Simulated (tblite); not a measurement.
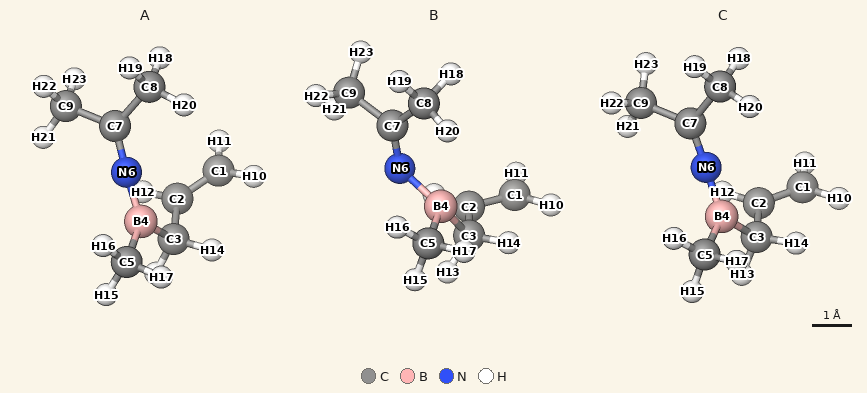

3 geometries from one relaxation of C7H14BN, in shuffled order. Style: ball-and-stick. Shown from a free direction.

Level of theory: GFN2-xTB geometry optimisation, gas phase (tblite 0.8.0). 

**Put them in the order of the run, from the start to the converged end.**

B, C, A. They are steps 0, 38, 122, at +27.2 kcal/mol, +1.58 kcal/mol relative to the last. The energy falls by 27.2 kcal/mol in 122 geometry steps. The largest move after the best rigid fit is that of H20, 1.13 Å. By element the largest moves are H 1.13 Å, C 0.83 Å, N 0.67 Å, B 0.49 Å. Among the contacts that change: B4–N6 1.494 → 1.342 Å, C8–H19 1.125 → 1.089 Å, C5–H15 1.122 → 1.088 Å, C1–C2 1.346 → 1.321 Å. Among the angles between lasting bonds that change: B4–N6–C7 127.2° → 176.3°, H16–C5–H17 116.1° → 107.6°, C3–C2–H12 123.2° → 115.3°. Among other motions, groups turn about C7–C8 by about 20°.

Timing: the GFN2-xTB geometry optimisation behind this (23 atoms in its input) took 1.6 s of wall time on one thread of Arm Neoverse N1, with a peak memory of 0.18 GiB. The host was shared, so the time is rough.
